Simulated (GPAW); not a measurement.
CH2F2: atomisation calculation

System: CH2F2.
Method: PBE/plane waves, RKS, scalar-relativistic datasets (GPAW 26.7.0).

The geometry comes from this level: PBE0-D4/def2-TZVP.

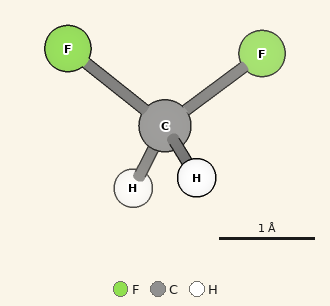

The input geometry (ball-and-stick view, seen at a tilt).

The input (calc.py):
```python
from ase import Atoms
from ase.io import read
from gpaw import GPAW, PW

# Structure
system = read("molecule.xyz")
system.center(vacuum=4.5)

# Calculator
calculator = GPAW(mode={"name": "pw", "ecut": 600},
                  symmetry="off",
                  xc="PBE",
                  maxiter=100,
                  txt="-")
system.calc = calculator

e = system.get_potential_energy()
e_mol = {"PBE": e}

# Spin-polarised atoms
e_atom = {}
for symbol in sorted(set(system.symbols)):
    atom = Atoms(symbol, cell=system.cell, pbc=system.pbc)
    atom.center()
    atom.calc = GPAW(mode=PW(600),
                     xc="PBE",
                     hund=True,
                     symmetry="off",
                     maxiter=150,
                     txt=f'{symbol}_atom.txt')
    e = atom.get_potential_energy()
    e_atom[symbol] = {"PBE": e}

atomisation = {xc: sum(e_atom[x][xc] for x in system.symbols) - e_mol[xc] for xc in e_mol}
for xc, de in atomisation.items():
    print(f'{xc:32} {de:9.3f} eV')
```

File molecule.xyz:
```
5

F     -1.073300     0.191200     0.698300
C      0.010100    -0.016900    -0.082300
F      1.090500    -0.179200     0.713200
H     -0.142700    -0.932900    -0.659500
H      0.165300     0.864200    -0.711100
```

Command:
```bash
python3 -u calc.py | tee calc.out
```

Log:
```
__  _  _
 | _ |_)|_||  |
 |__||  | ||/\| - 26.7.0

units:  Angstrom and eV
cores:  1
OpenMP: False

Versions:
  Python: 3.12.14
  ASE:    3.29.0
  Numpy:  2.5.5
  Scipy:  1.18.1
  Libxc:  7.0.0

        _gpaw.cpython-312-aarch64-linux-gnu.so

Input parameters:
  mode=PW(ecut=600),
  maxiter=100,
  symmetry=Symmetry(point_group=False, time_reversal=False),
  xc=XC(name='PBE')

Diagonalizing LCAO Hamiltonian
Converting LCAO to pw mode
        .--------------------------.
       /|                          |
      / |                          |
     /  |                          |
    /   |                          |
   /    |                          |
  /     |                          |
 *      |                          |
 |      |                          |
 |      |       F    F             |
 |      |         CH               |
 |      |        H                 |
 |      |                          |
 |      .--------------------------.
 |     /                          /
 |    /                          /
 |   /                          /
 |  /                          /
 | /                          /
 |/                          /
 *--------------------------*

Atoms  # Å, Bohr magnetons
|   | symbol |        x |        y |        z |    initial magnetic moments |
|---|--------|----------|----------|----------|-----------------------------|
| 0 |      F | 4.500000 | 5.624100 | 5.909400 | ( 0.0000,  0.0000,  0.0000) |
| 1 |      C | 5.583400 | 5.416000 | 5.128800 | ( 0.0000,  0.0000,  0.0000) |
| 2 |      F | 6.663800 | 5.253700 | 5.924300 | ( 0.0000,  0.0000,  0.0000) |
| 3 |      H | 5.430600 | 4.500000 | 4.551600 | ( 0.0000,  0.0000,  0.0000) |
| 4 |      H | 5.738600 | 6.297100 | 4.500000 | ( 0.0000,  0.0000,  0.0000) |

Unit cell  # Å
| periodic |         x |         y |         z |   lengths |    angles |
|----------|-----------|-----------|-----------|-----------|-----------|
|       no | 11.163800 |  0.000000 |  0.000000 | 11.163800 | 90.000000 |
|       no |  0.000000 | 10.797100 |  0.000000 | 10.797100 | 90.000000 |
|       no |  0.000000 |  0.000000 | 10.424300 | 10.424300 | 90.000000 |

Number of symmetries: 1
Symmetry operations  # r_c * U_cc + t_c -> r_c
|   | kind |            matrix            |
|---|------|------------------------------|
| 0 |  E   |  1, 0, 0,  0, 1, 0,  0, 0, 1 |

BZ-sampling:
  Number of BZ points: 1
  Number of IBZ points: 1

  Monkhorst-Pack size: [1, 1, 1]
  Monkhorst-Pack shift: [0, 0, 0]

K-points  # in reciprocal-cell coordinates
|   |                                coordinates |     weight |
|---|--------------------------------------------|------------|
| 0 | (  0.00000000,   0.00000000,   0.00000000) | 1.00000000 |

Plane wave coefficients: 20962
Cutoff: 600.0 eV

Spin-components: 1 (collinear spins)
Bands:           14
Projectors:      21
Spin-degeneracy: 2
Datatype:        float64

  Storage: CPU
  Wave functions: 4_695_488 bytes (4_695_488 per core)
  Projectors: 9_055_584 bytes (9_055_584 per core)

Parallelization:
  kpt:    1
  domain: 1
  band:   1

Density:
  Valence electrons: 20.0
  Components: 1
  Grid points: [64 63 60]
  Charge: 0.0  # |e|

Potential:
  Grid points: [64 63 60]

species:
  F:
    name:    Fluorine
    Z:       9.0
    valence: 7
    core:    2
    charge:  0.0  # [|e|]
    file:    F.PBE.gz
    compensation charges:
      type: gauss
      rc: 0.20  # [Å]
      lmax: 2
    cutoffs:
      filter: 1.14  # [Å]
      core: 0.74  # [Å]
    projectors
    | kind |    occ | energy [eV] | rcut [Å] |
    |------|--------|-------------|----------|
    |   2s |  2.000 |     -29.898 |    0.635 |
    |   2p |  5.000 |     -11.110 |    0.635 |
    |    s |        |      -2.687 |    0.635 |
    |    p |        |      16.102 |    0.635 |
    |    d |        |       0.000 |    0.635 |

    Using partial waves for F as LCAO basis

  C:
    name:    Carbon
    Z:       6.0
    valence: 4
    core:    2
    charge:  0.0  # [|e|]
    file:    C.PBE.gz
    compensation charges:
      type: gauss
      rc: 0.20  # [Å]
      lmax: 2
    cutoffs:
      filter: 1.14  # [Å]
      core: 1.14  # [Å]
    projectors
    | kind |    occ | energy [eV] | rcut [Å] |
    |------|--------|-------------|----------|
    |   2s |  2.000 |     -13.751 |    0.635 |
    |   2p |  2.000 |      -5.284 |    0.635 |
    |    s |        |      13.461 |    0.635 |
    |    p |        |      21.927 |    0.635 |
    |    d |        |       0.000 |    0.635 |

    Using partial waves for C as LCAO basis

  H:
    name:    Hydrogen
    Z:       1.0
    valence: 1
    core:    0
    charge:  0.0  # [|e|]
    file:    H.PBE.gz
    compensation charges:
      type: gauss
      rc: 0.15  # [Å]
      lmax: 2
    cutoffs:
      filter: 0.85  # [Å]
      core: 0.53  # [Å]
    projectors
    | kind |    occ | energy [eV] | rcut [Å] |
    |------|--------|-------------|----------|
    |   1s |  1.000 |      -6.494 |    0.476 |
    |    s |        |      20.717 |    0.476 |
    |    p |        |       0.000 |    0.476 |

    Using partial waves for H as LCAO basis

Reference energy: -6480.770010  # eV

eigensolver:
  PPCG
  Converge bands: occupied
  niter=2

density mixing:
  MSR1-Mixer
  Pratt-step length: 0.05
  Maximum mixing coefficient: 0.75
  Old densities: 10
  SVD Regularization: 0.005
  Good broyden scale: 1.0
  Trust region scale: 1.0
  Backstep threshold: 4.0
  History deletion threshold: 6.0
  Fourier metric: weight=20.0, sigma=0.015

occupation numbers:
  # Zero width

poisson solver:
  ecut: 4800.0  # eV

xc functional:
  name: PBE with 2 nearest neighbor stencil

Initialization done in: 1.160 s

convergence criteria:
- Maximum [total energy] change in last 3 cyles: 0.0005 eV / valence electron
- Maximum integral of absolute [dens]ity change: 0.0001 electrons / valence electron
- Maximum integral of absolute [eigenst]ate change: 4e-08 eV^2 / valence electron
maximum number of iterations: 100

SCF iterations
|iter     |     time |      energy | eigst |  dens |
|---------|----------|-------------|-------|-------|
|iter:   1| 00:00:01 |  -25.495422 | +0.37 |       |
|iter:   2| 00:00:02 |  -25.336475 | -1.62 | -0.90 |
|iter:   3| 00:00:03 |  -24.348492 | -0.65 | -0.93 |
|iter:   4| 00:00:05 |  -24.323560 | -2.35 | -1.47 |
|iter:   5| 00:00:06 |  -24.324417 | -2.73 | -2.04 |
|iter:   6| 00:00:07 |  -24.324593c| -3.78 | -2.54 |
|iter:   7| 00:00:08 |  -24.324626c| -5.32 | -3.05 |
|iter:   8| 00:00:09 |  -24.324626c| -5.80 | -3.67 |
|iter:   9| 00:00:10 |  -24.324626c| -6.85 | -4.38c|
|iter:  10| 00:00:11 |  -24.324626c| -7.76c| -4.97c|

Converged in 10 steps
SCF loop duration: 10.262 s (1.026 s/step)
Energy contributions relative to reference atoms: (reference = -6480.770010)

Energy contributions:
  Kinetic:          30.300408
  Coulomb:         -31.674874
  Zero:              0.474154
  External:          0.000000
  Xc:              -23.424315
  Entropy:           0.000000
  Spinorbit:         0.000000
  ----------------------------
  Free energy:     -24.324626
  Extrapolated:    -24.324626

dipole moment: (0.000693, -0.010726, -0.369503)  # |e|*Ang

Fermi level: -4.143
Eigenvalues  # (at kpt = [0.000, 0.000, 0.000])
| band index |      eig [eV] | occ [0-2] |
|------------|---------------|-----------|
|          0 |       -31.500 |     2.000 |
|        ... |               |           |
|          2 |       -17.354 |     2.000 |
|          3 |       -13.324 |     2.000 |
|          4 |       -13.298 |     2.000 |
|          5 |       -13.286 |     2.000 |
|          6 |        -9.850 |     2.000 |
|          7 |        -9.750 |     2.000 |
|          8 |        -9.379 |     2.000 |
|          9 |        -7.895 |     2.000 |
|         10 |        -0.391 |     0.000 |
|         11 |         0.487 |     0.000 |
|         12 |         0.627 |     0.000 |
|         13 |         0.711 |     0.000 |

Gap: 7.504 eV
Transition (v -> c):
  (s=0, k=0, n=9, [0.00, 0.00, 0.00]) -> (s=0, k=0, n=10, [0.00, 0.00, 0.00])
No difference between direct/indirect transitions
vacuum-level: 0.227  # V
PBE                                 19.521 eV
```

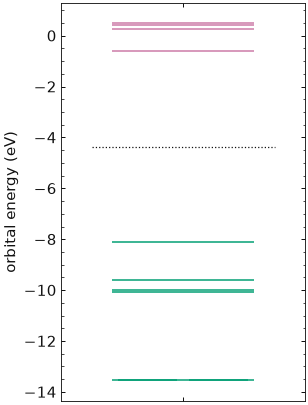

Orbital energies near the frontier; the dotted line parts filled from empty levels, and levels within 0.02 eV of each other stand side by side. Highest filled −8.12 eV, lowest empty −0.62 eV, 7.50 eV apart.

Results in brief:

```csv
quantity,value
outcome,converged
energy relative to the program's reference atoms,−24.3246 eV
atomisation energy,19.521 eV
HOMO,−8.12 eV
LUMO,−0.62 eV
dipole moment,1.78 D
hardware,"1 thread of Arm Neoverse V1, 24 GiB of memory available, shared host"
wall time,39 s
peak memory,1.5 GiB
```
